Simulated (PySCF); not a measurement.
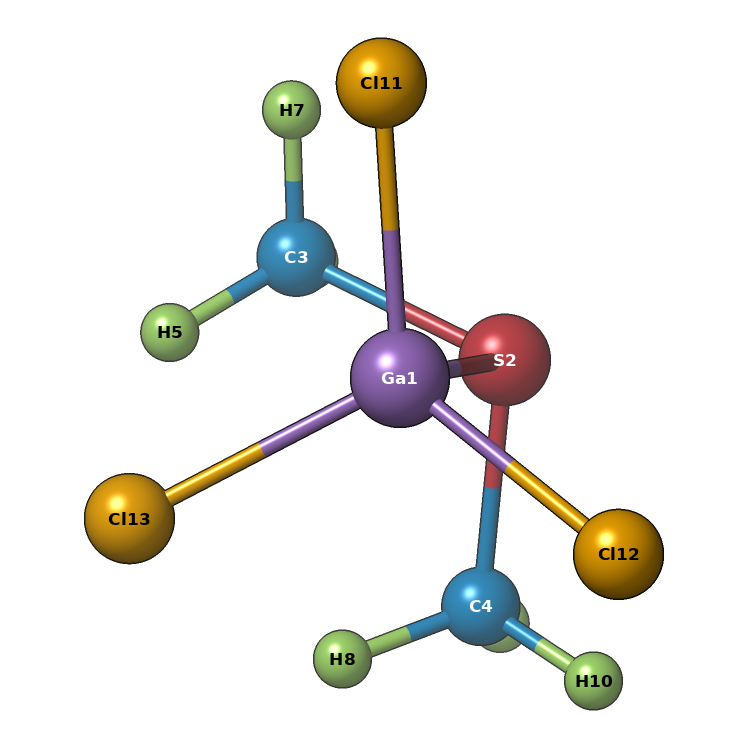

S2 lies behind Ga1. The molecule seen a little off the Ga1–S2 bond, Ga1 in front. Depth is shown by fading: the farther an atom, the more it takes the colour of the background. Computed geometry: PBE0-D3(BJ)/def2-SVP optimisation. No frequency run is at hand to confirm it as a minimum.

What is the torsion angle Cl11–Ga1–S2–C3? The sign is positive where the front bond must turn clockwise to cover the back bond.

−67°, synclinal (gauche).

Cost: the PBE0-D3(BJ)/def2-SVP geometry optimisation behind this (13 atoms in its input) took 6.7 min on one thread of Intel Xeon at 2.5 GHz, with a peak memory of 0.83 GiB. The host was shared with other jobs, which can slow a run.
